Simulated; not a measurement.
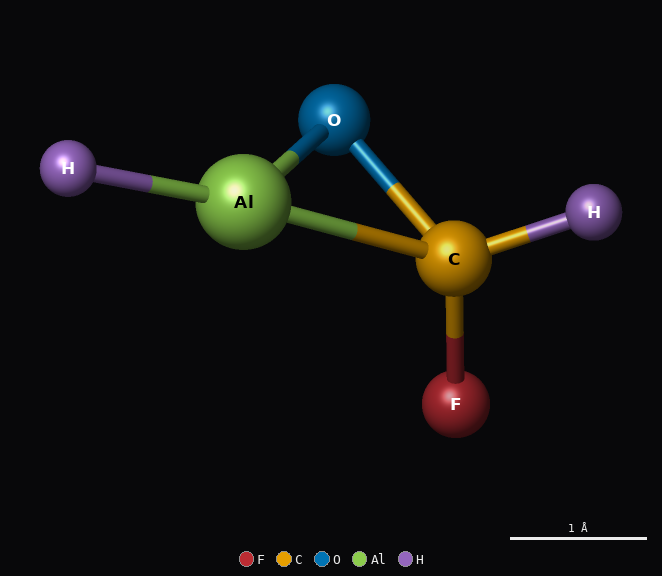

The picture shows the input geometry.

The calculation was set up as follows.

```yaml
crystal:
  periodic: [false, false, false]
  atoms:
    - {symbol: F, position_ang: [0.791734, -0.939645, 1.414545]}
    - {symbol: C, position_ang: [0.724761, -0.236132, 0.238809]}
    - {symbol: O, position_ang: [-0.160074, -0.851260, -0.689279]}
    - {symbol: Al, position_ang: [-0.867168, 0.663071, -0.271690]}
    - {symbol: H, position_ang: [1.743403, -0.137028, -0.139451]}
    - {symbol: H, position_ang: [-2.190657, 1.436994, -0.599034]}
basis:
  gaussian: {orbitals: def2-SVP}
hamiltonian: {xc: {name: PBE}, dispersion: d3bjatm}
md: {timestep: 0.5 fs, n_steps: 20, ensemble: nvt_langevin, temperature: 500, initial_velocities: maxwell_boltzmann, friction: 0.01, seed: 774}
```

It was started with:

```sh
dft run in.yaml --threads 2 --pin off --events-out ev --progress --plain --max-ram 4352MiB
```

What the program printed (its end):

```
mean field -12412.78651339 eV, -456.1614906783 hartree, gradient 6.3e-6 eV, S^2 0.000000; 1 other end points of the search recorded, 0 dependent functions left out
the calculation of the forces begins
reference -12412.78654730 eV, -456.1614919243 hartree; 19, 19 occupied and 51, 51 virtual orbitals, 758 factors
md step    20: t =    10.00 fs  T =   329.7 K  F+E_penalty+E_count = -12412.86582965 eV  E_kin = 0.255734 eV  (29 SCF iters)
Total energy: -12412.86586355 eV, -456.1644067428 hartree
Atom 0 at     0.772533    -0.955386     1.422702 Å, force     0.126797     0.295015     0.247036 eV/Å
Atom 1 at     0.704703    -0.165782     0.303274 Å, force    -0.182205    -1.056047     0.120226 eV/Å
Atom 2 at    -0.097037    -0.867128    -0.698508 Å, force     0.388426     0.446093    -0.114375 eV/Å
Atom 3 at    -0.857374     0.664236    -0.317240 Å, force    -1.459705     0.496545     0.337225 eV/Å
Atom 4 at     1.712412     0.093196    -0.011854 Å, force     0.820731    -0.092429    -0.282847 eV/Å
Atom 5 at    -2.351670     1.264834    -0.233339 Å, force     0.305956    -0.089176    -0.307266 eV/Å
Dipole moment:    -0.157053     0.586668    -0.228133 e Å
```

The calculation finished and met its thresholds.

The run behind this (6 atoms in its input) needed 20 s (wall time) on 2 threads of Arm Neoverse V1. The host was shared, and the program was a development build.
